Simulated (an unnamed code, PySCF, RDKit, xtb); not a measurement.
# Solving AlBN, step by step, part 2 of 2

Task: start from the formula AlBN (odd number of electrons), draw up candidate structures, narrow them down in stages, and characterise the one that lies lowest at 298.15 K.

xtb, the unnamed code and PySCF; isolated molecules. Earlier steps stand in the parts before.

## Step 6: After refinement

```
label     spin  r2SCAN-D4/def2-SVP (kcal/mol)  r2SCAN-D4/def2-SVP, relaxed (kcal/mol)     time
c791a  doublet                            0.0                                     0.0  6.2 min
```

## Step 7: Are they minima? Harmonic frequencies

The lowest few in one piece go on as finalists. Harmonic vibrations at r2SCAN-D4/def2-SVP test each finalist and give the zero-point energy and the thermal terms. The first, c791a:

The input, input.yaml:

```yaml
crystal:
  periodic: [false, false, false]
  atoms:
    - {symbol: Al, position_ang: [0.000000, 0.000000, -1.631281]}
    - {symbol: B, position_ang: [0.000000, 0.000000, 1.453272]}
    - {symbol: "N", position_ang: [0.000000, 0.000000, 0.178009]}
basis:
  gaussian:
    orbitals: def2-SVP
magnetization:
  spin_polarized: true
  initial_magnetization: 1
hamiltonian:
  xc: {name: r2SCAN}
  dispersion: d4
scf:
  lower_state_search: off
phonons: {}
```

Launch:

```sh
$ dft run input.yaml --threads 1 --pin off --max-ram 2610MiB --events-out events.jsonl --progress --plain --runs-dir runs
```

Log, cut to the lines that bear on the results:

```text
Warning: RAYON_NUM_THREADS=1 ignored (pool sized by the plan → 1); use --threads N
Functional definition: r2SCAN
  name "r2SCAN"
[...]
519 factors; their error is unknown
[...]
mean field -8755.57179337 eV, -321.7613286665 hartree, gradient 1.3e-6 eV, S^2 0.769170; 0 other end points of the search recorded, 0 dependent functions left out
[...]
reference -8755.57180581 eV, -321.7613291239 hartree; 13, 12 occupied and 33, 34 virtual orbitals, 519 factors
[...]
Atom 0 at     0.000000     0.000000    -1.631281 Å, force     0.000000     0.000000     0.001670 eV/Å
Atom 1 at     0.000000     0.000000     1.453272 Å, force     0.000000     0.000000     0.001249 eV/Å
Atom 2 at     0.000000     0.000000     0.178009 Å, force    -0.000000    -0.000000    -0.002919 eV/Å
Dipole moment:    -0.000000    -0.000000     0.162907 e Å
Vibrations: 158.57 158.57 632.71 1824.05 cm⁻¹, zero-point energy 0.171959 eV
Checks for a lower state left out: stability, starts, cluster_reference, orbital_swaps, neighbouring_geometries, increment
```

It took 37 s on 1 thread of Intel Xeon at 2.50GHz (Skylake/Cascade Lake), shared host.

## Step 8: Thermal terms of the finalists

At 298.15 K and 1 atm, ideal gas, rigid rotor and harmonic oscillator:

```
label       SMILES     spin  point group  lowest mode (cm⁻¹)  zero-point (kcal/mol)  G − E (kcal/mol)
c791a  [B]=[N][Al]  doublet          C∞v                 159                    4.0             -11.1
```

## Step 9: Energies at the top level

Single points at CCSD(T)/def2-TZVPP on the refined geometries decide the order.

c791a, CCSD(T)/def2-TZVPP:

The input, input.yaml:

```yaml
crystal:
  periodic: [false, false, false]
  atoms:
    - symbol: Al
      position_ang: [0.000000, 0.000000, -1.631281]
    - symbol: B
      position_ang: [0.000000, 0.000000, 1.453272]
    - symbol: N
      position_ang: [0.000000, 0.000000, 0.178009]
basis:
  gaussian: {orbitals: def2-TZVPP}
scf: {omitted_lower_state_checks: [cluster_reference]}
correlation: {method: ccsd_t, frozen_orbitals: {"N": 1, Al: 5, B: 1}}
magnetization: {spin_polarized: true, initial_magnetization: 1}
```

Launch:

```sh
$ dft run input.yaml --threads 1 --pin off --max-ram 2610MiB --events-out events.jsonl --progress --plain --runs-dir runs
```

Log, cut to the lines that bear on the results:

```text
Warning: RAYON_NUM_THREADS=1 ignored (pool sized by the plan → 1); use --threads N
Functional definition: HF
  name "HF"
[...]
655 factors; integrals over basis functions are off by at most 1.2e-3 eV
[...]
mean field -8736.47555152 eV, -321.0595547226 hartree, gradient 1.3e-6 eV, S^2 0.818243; 7 other end points of the search recorded, 0 dependent functions left out
7 core orbitals not correlated: weight in the atoms' cores, before any rotation towards them, 1.000 or more for the frozen orbitals, at most 0.000 for the correlated occupied ones
reference -8736.47555152 eV, -321.0595547226 hartree; 6, 5 occupied and 91, 92 virtual orbitals, 655 factors
second order -8.38721769 eV of doubles, -0.00000000 eV of singles
cycle   1  -8.34838756 eV  change    3.9e-2 eV  update   1.0e-1
[...]
cycle  14  -8.82010678 eV  change   -5.6e-8 eV  update   6.7e-6
perturbative correction -0.48691659 eV, -0.0178938547 hartree
Total energy: -8745.78257490 eV, -321.4015815232 hartree
Checks for a lower state left out: cluster_reference
```

Wall time 20 s (1 thread of Intel Xeon at 2.50GHz (Skylake/Cascade Lake), shared host).

## Step 10: Putting it together

Energies in kcal/mol from c791a; G adds the thermal terms to the CCSD(T)/def2-TZVPP energy. The columns left of the relaxed level are at the tight-binding geometries.

```
label       SMILES     spin  GFN2-xTB  HF/STO-3G  r2SCAN-D4/def2-SVP  r2SCAN-D4/def2-SVP, relaxed  HF/def2-TZVPP  MP2/def2-TZVPP  CCSD(T)/def2-TZVPP    G  share at equilibrium     T1
c791a  [B]=[N][Al]  doublet       0.0        0.0                 0.0                          0.0            0.0             0.0                 0.0  0.0               100.0 %  0.030
```

Lowest found: c791a, `[B]=[N][Al]`, a doublet of point group C∞v. Bond lengths: Al1–N3 1.809 Å, B2–N3 1.275 Å. Angles: Al1–N3–B2 180.0°.

```xyz
3

Al    0.0000    0.0000   -1.6313
B     0.0000    0.0000    1.4533
N     0.0000    0.0000    0.1780
```

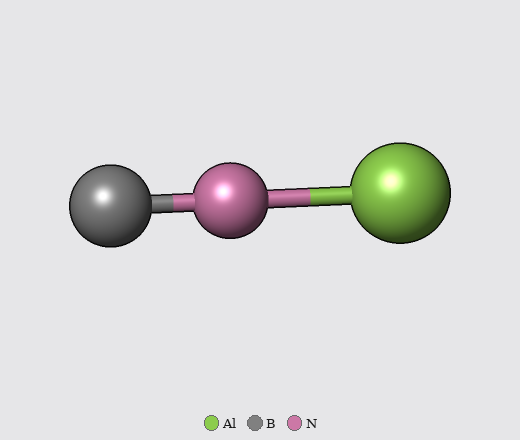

The lowest structure found, seen from a chosen angle (aluminium green, boron grey, nitrogen pink).

## Step 11: Density, orbitals and dipole (PBE0/def2-TZVPD)

The input, input.yaml:

```yaml
crystal:
  periodic: [false, false, false]
  atoms:
    - {symbol: Al, position_ang: [0.000000, 0.000000, -1.631281]}
    - {symbol: B, position_ang: [0.000000, 0.000000, 1.453272]}
    - {symbol: N, position_ang: [0.000000, 0.000000, 0.178009]}
basis:
  gaussian: {orbitals: def2-TZVPD}
magnetization: {spin_polarized: true, initial_magnetization: 1}
hamiltonian: {xc: pbe0}
output: {forces: true, orbitals: {seedname: orbitals}}
```

Launch:

```sh
$ dft run input.yaml --threads 1 --pin off --max-ram 2610MiB --events-out events.jsonl --progress --plain --runs-dir runs
```

Log, cut to the lines that bear on the results:

```text
Warning: RAYON_NUM_THREADS=1 ignored (pool sized by the plan → 1); use --threads N
Functional definition: PBE0
  name "PBE0"
[...]
638 factors; their error is unknown
[...]
mean field -8756.48006504 eV, -321.7947070350 hartree, gradient 4.2e-5 eV, S^2 0.765007; 1 other end points of the search recorded, 0 dependent functions left out
[...]
reference -8756.48009061 eV, -321.7947079745 hartree; 13, 12 occupied and 104, 105 virtual orbitals, 638 factors
Total energy: -8756.48009061 eV, -321.7947079745 hartree
Atom 0 at     0.000000     0.000000    -1.631281 Å, force     0.000000    -0.000000     0.224444 eV/Å
Atom 1 at     0.000000     0.000000     1.453272 Å, force     0.000000    -0.000000    -0.850113 eV/Å
Atom 2 at     0.000000     0.000000     0.178009 Å, force    -0.000000     0.000000     0.625669 eV/Å
Dipole moment:    -0.000000     0.000000     0.109416 e Å
```

Wall time 8.4 s (1 thread of Intel Xeon at 2.50GHz (Skylake/Cascade Lake), shared host).

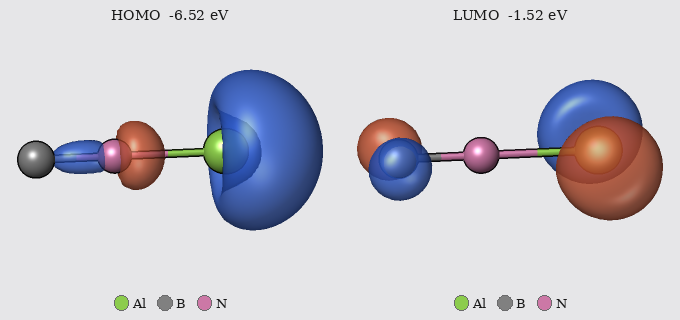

Frontier orbitals of this run (spin up), surfaces at ±0.2 Å^-3/2.

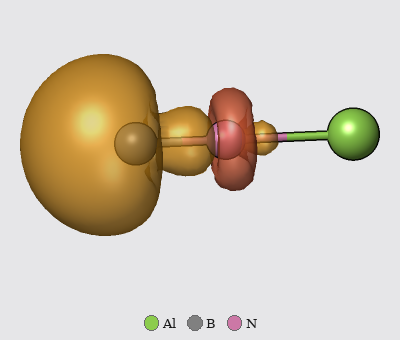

Spin density, surfaces at ±0.03 e/Å³.

## Step 12: Frequencies after a tight-binding relaxation (GFN2-xTB)

The input, start.xyz:

```xyz
3
c791a
Al     0.000000     0.000000    -1.631281
B      0.000000     0.000000     1.453272
N      0.000000     0.000000     0.178009
```

Launch:

```sh
$ xtb start.xyz --gfn 2 --ohess tight --uhf 1
```

Log, cut to the lines that bear on the results:

```text
[...]
         ::                     SUMMARY                     ::
         :::::::::::::::::::::::::::::::::::::::::::::::::::::
         :: total energy              -5.108830664495 Eh    ::
         :: gradient norm              0.000013771276 Eh/a0 ::
         :: HOMO-LUMO gap              2.310148406904 eV    ::
         ::.................................................::
         :: SCC energy                -5.179212460433 Eh    ::
         :: -> isotropic ES            0.025289904009 Eh    ::
         :: -> anisotropic ES          0.005848270395 Eh    ::
         :: -> anisotropic XC         -0.000705991742 Eh    ::
         :: -> dispersion             -0.001788089690 Eh    ::
         :: repulsion energy           0.070381795938 Eh    ::
         :: add. restraining           0.000000000000 Eh    ::
         :: total charge              -0.000000000000 e     ::
         :::::::::::::::::::::::::::::::::::::::::::::::::::::
[...]
          | TOTAL ENERGY               -5.108830664494 Eh   |
          | TOTAL ENTHALPY             -5.097593529489 Eh   |
          | TOTAL FREE ENERGY          -5.125344570775 Eh   |
          | GRADIENT NORM               0.000013871391 Eh/α |
[...]
```

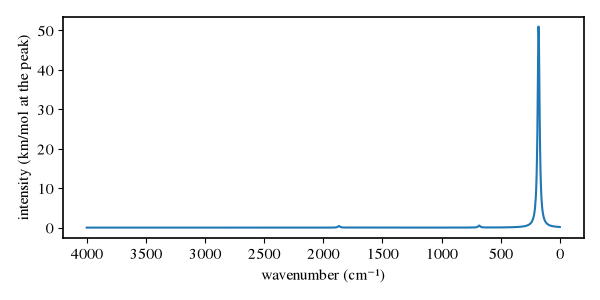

Harmonic infrared spectrum, unscaled, lines broadened by 10 cm⁻¹.

## Step 13: Electronic excitations (TD-CAM-B3LYP/def2-SVPD)

The input, geometry.xyz:

```xyz
3
AlBN
Al     0.000000     0.000000    -1.631281
B      0.000000     0.000000     1.453272
N      0.000000     0.000000     0.178009
```

The input, run.py:

```python
from pyscf import gto, dft, tdscf

mol = gto.M(
    atom='geometry.xyz',
    spin=1,
    max_memory=1860,
    basis='def2-svpd',
    verbose=3,
    charge=0,
)

ks = dft.UKS(mol)
ks.xc = 'cam-b3lyp'
ks = ks.density_fit(auxbasis='def2-universal-jkfit')
ks.max_cycle = 100
ks.grids.level = 2
ks.kernel()
if not ks.converged:
    ks = ks.newton().run(ks.mo_coeff, ks.mo_occ)

energy = ks.e_tot
print(f'total energy: {energy:.8f} hartree')

td = ks.TDA()
td.nstates = 5
td.kernel()
td.analyze()
roots = td.e * 27.211386
osc = td.oscillator_strength()
print('state   eV      nm      f')
for i, (w, f) in enumerate(zip(roots, osc), 1):
    print('%3d %9.4f %8.1f %9.5f' % (i, w, 1239.842 / w, f))
```

Launch:

```sh
$ OMP_NUM_THREADS=1 python run.py
```

Log:

```text
WARN: HOMO -0.22656044142858 >= LUMO -0.226560441428579

converged SCF energy = -321.803335826308  <S^2> = 0.76037197  2S+1 = 2.0103452
total energy: -321.80333583 hartree
Excitation energies (eV)
[2.52931271 2.77230283 2.77230283 2.88246084 2.88246084]

** Excitation energies and oscillator strengths **
state   eV      nm      f
  1    2.5293    490.2   0.05046
  2    2.7723    447.2   0.00057
  3    2.7723    447.2   0.00057
  4    2.8825    430.1   0.00329
  5    2.8825    430.1   0.00329
```

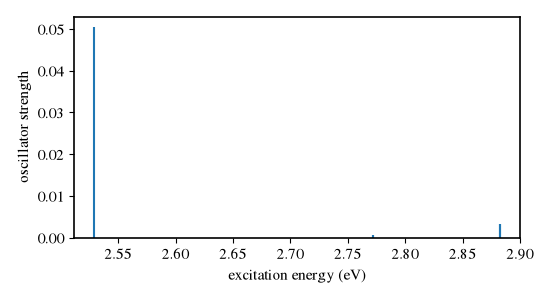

Vertical excitations as sticks.

The roots found:

```
excited state  energy (eV)  strength
            1        2.529    0.0505
            2        2.772    0.0006
            3        2.772    0.0006
            4        2.882    0.0033
            5        2.882    0.0033
```

## Step 14: The cation at the same geometry (PBE0/def2-TZVPD)

The input, input.yaml:

```yaml
crystal:
  periodic: [false, false, false]
  atoms:
    - {symbol: Al, position_ang: [0.000000, 0.000000, -1.631281]}
    - {symbol: B, position_ang: [0.000000, 0.000000, 1.453272]}
    - {symbol: N, position_ang: [0.000000, 0.000000, 0.178009]}
basis:
  gaussian:
    orbitals: def2-TZVPD
hamiltonian:
  xc: pbe0
total_charge: 1
```

Launch:

```sh
$ dft run input.yaml --threads 1 --pin off --max-ram 2610MiB --events-out events.jsonl --progress --plain --runs-dir runs
```

Log, cut to the lines that bear on the results:

```text
Warning: RAYON_NUM_THREADS=1 ignored (pool sized by the plan → 1); use --threads N
[... 2 set-up lines as earlier in the session ...]
[...]
638 factors; their error is unknown
[...]
mean field -8746.83548731 eV, -321.4402753404 hartree, gradient 6.0e-5 eV, S^2 0.000000; 0 other end points of the search recorded, 0 dependent functions left out
reference -8746.83551483 eV, -321.4402763520 hartree; 12, 12 occupied and 105, 105 virtual orbitals, 638 factors
Total energy: -8746.83551483 eV, -321.4402763520 hartree
```

Run time: 3.3 s. Hardware: 1 thread of Intel Xeon at 2.50GHz (Skylake/Cascade Lake), shared host.

Difference from the parent: 9.64 eV. Only this spin of the product was run; a higher spin can lie lower.

## Step 15: The anion at the same geometry (PBE0/def2-TZVPD)

The input, input.yaml:

```yaml
crystal:
  periodic: [false, false, false]
  atoms:
    - {symbol: Al, position_ang: [0.000000, 0.000000, -1.631281]}
    - {symbol: B, position_ang: [0.000000, 0.000000, 1.453272]}
    - {symbol: "N", position_ang: [0.000000, 0.000000, 0.178009]}
basis:
  gaussian:
    orbitals: def2-TZVPD
total_charge: -1
hamiltonian:
  xc: {name: PBE0}
scf:
  lower_state_search: off
```

Launch:

```sh
$ dft run input.yaml --threads 1 --pin off --max-ram 2610MiB --events-out events.jsonl --progress --plain --runs-dir runs
```

Log, cut to the lines that bear on the results:

```text
Warning: RAYON_NUM_THREADS=1 ignored (pool sized by the plan → 1); use --threads N
[... 2 set-up lines as earlier in the session ...]
[...]
638 factors; their error is unknown
[...]
mean field -8758.43163145 eV, -321.8664257777 hartree, gradient 1.4e-6 eV, S^2 0.000000; 0 other end points of the search recorded, 0 dependent functions left out
reference -8758.43165765 eV, -321.8664267406 hartree; 13, 13 occupied and 104, 104 virtual orbitals, 638 factors
Total energy: -8758.43165765 eV, -321.8664267406 hartree
Checks for a lower state left out: stability, starts, cluster_reference, orbital_swaps, neighbouring_geometries, increment
```

Run time: 2.2 s. Hardware: 1 thread of Intel Xeon at 2.50GHz (Skylake/Cascade Lake), shared host.

Parent less the species with the added electron: 1.95 eV.

## Step 16: Polarisability (PBE0/def2-SVPD)

The input, input.py:

```python
# [B]=[N][Al]
import numpy
from pyscf import gto, dft
from pyscf.prop.polarizability import uks

mol = gto.Mole()
mol.atom = '''
Al       0.000000       0.000000      -1.631281
B        0.000000       0.000000       1.453272
N        0.000000       0.000000       0.178009
'''
mol.basis = 'def2-svpd'
mol.spin = 1
mol.verbose = 3
mol.max_memory = 1860
mol.build()

calc0 = dft.UKS(mol)
calc0.xc = 'pbe0'
calc0 = calc0.density_fit(auxbasis='def2-universal-jkfit')
calc0.grids.level = 3
calc0.max_cycle = 100
calc0.kernel()
if not calc0.converged:
    calc0 = calc0.newton().run(calc0.mo_coeff, calc0.mo_occ)

e_final = calc0.e_tot
print(f'total energy: {e_final:.8f} hartree')
pol = uks.Polarizability(calc0)
alpha = pol.polarizability()
print('isotropic polarizability %.4f bohr^3' % (numpy.trace(alpha) / 3))
alpha_w = pol.polarizability_with_freq(freq=0.0773)
```

Launch:

```sh
$ OMP_NUM_THREADS=1 python input.py
```

Log:

```text
WARN: HOMO -0.221417096811838 >= LUMO -0.221417096811838

converged SCF energy = -321.626367421937  <S^2> = 0.76525075  2S+1 = 2.015193
total energy: -321.62636742 hartree
isotropic polarizability 68.3521 bohr^3
```

## Step 17: The quartet at the same geometry (PBE0/def2-TZVPD)

Edit input.yaml of step 15 so:

```diff
@@ -9,6 +9,6 @@
     orbitals: def2-TZVPD
-total_charge: -1
+magnetization:
+  spin_polarized: true
+  initial_magnetization: 3
 hamiltonian:
   xc: {name: PBE0}
-scf:
-  lower_state_search: off
```

Launch:

```sh
$ dft run input.yaml --threads 1 --pin off --max-ram 2610MiB --events-out events.jsonl --progress --plain --runs-dir runs
```

Log, cut to the lines that bear on the results:

```text
Warning: RAYON_NUM_THREADS=1 ignored (pool sized by the plan → 1); use --threads N
[... 2 set-up lines as earlier in the session ...]
[...]
638 factors; their error is unknown
[...]
mean field -8753.83169239 eV, -321.6973811351 hartree, gradient 2.1e-5 eV, S^2 3.774016; 2 other end points of the search recorded, 0 dependent functions left out
reference -8753.83172039 eV, -321.6973821640 hartree; 14, 11 occupied and 103, 106 virtual orbitals, 638 factors
Total energy: -8753.83172039 eV, -321.6973821640 hartree
```

It took 9 s on 1 thread of Intel Xeon at 2.50GHz (Skylake/Cascade Lake), shared host.

It lies 2.65 eV above the doublet.

## Step 18: Stability of the SCF solution (PBE0/def2-SVP)

The input, input.py:

```python
# [B]=[N][Al]
from pyscf import gto, dft

molecule = gto.M(
    atom=[
    ('Al', (0.000000, 0.000000, -1.631281)),
    ('B', (0.000000, 0.000000, 1.453272)),
    ('N', (0.000000, 0.000000, 0.178009)),
],
    charge=0,
    spin=1,
    verbose=3,
    max_memory=1860,
    basis='def2-svp',
)

mf = dft.UKS(molecule)
mf.xc = 'pbe0'
mf = mf.density_fit(auxbasis='def2-universal-jkfit')
mf.grids.level = 3
mf.max_cycle = 100
mf.kernel()
if not mf.converged:
    mf = mf.newton().run(mf.mo_coeff, mf.mo_occ)

e_final = mf.e_tot
print('E(%s) = %.9f' % ('PBE0', e_final))
mo_i, mo_e, stable_i, stable_e = mf.stability(internal=True, external=True, return_status=True)
print('stable: internal', stable_i, 'external', stable_e)
```

Launch:

```sh
$ OMP_NUM_THREADS=1 python input.py
```

Log:

```text
WARN: HOMO -0.221492552824647 >= LUMO -0.221492552824647

converged SCF energy = -321.620976659758  <S^2> = 0.76527403  2S+1 = 2.0152161
E(PBE0) = -321.620976660
<class 'pyscf.df.df_jk.DFUKS'> wavefunction is stable in the internal stability analysis
<class 'pyscf.df.df_jk.DFUKS'> wavefunction is stable in the real -> complex stability analysis
<class 'pyscf.df.df_jk.DFUKS'> wavefunction has an UHF/UKS -> GHF/GKS instability
stable: internal True external False
```

The stability test raises a flag; for an open shell a flag towards a general spinor solution can be the free rotation of the spin.

## Step 19: What came out

What follows sums up all 2 parts.

| quantity | value |
| --- | --- |
| lowest structure found | [B]=[N][Al], doublet, C∞v |
| funnel | 5 starts, 1 minima at GFN2-xTB, 1 screening runs, 1 relaxed, 1 ranked |
| harmonic wavenumbers, lowest and highest (r2SCAN-D4/def2-SVP) | 159 and 1824 cm⁻¹ |
| rotational constants, same geometry | 0.205 cm⁻¹ |
| dipole moment (PBE0/def2-TZVPD) | 0.53 D |
| HOMO energy (highest over α and β) (PBE0/def2-TZVPD) | -6.52 eV |
| LUMO energy (lowest over α and β) (PBE0/def2-TZVPD) | -3.48 eV |
| lowest excitation (TD-CAM-B3LYP/def2-SVPD) | 2.53 eV (f = 0.050) |
| vertical ionisation energy (to the singlet cation) | 9.64 eV |
| vertical electron affinity | 1.95 eV |
| vertical quartet less doublet | +2.65 eV |

What this shows: The search ends on `[B]=[N][Al]`. The stability test raises a flag; for an open shell a flag towards a general spinor solution can be the free rotation of the spin. The search is not exhaustive (a finite list of starts, one conformer a finalist), so a lower isomer can't be ruled out.
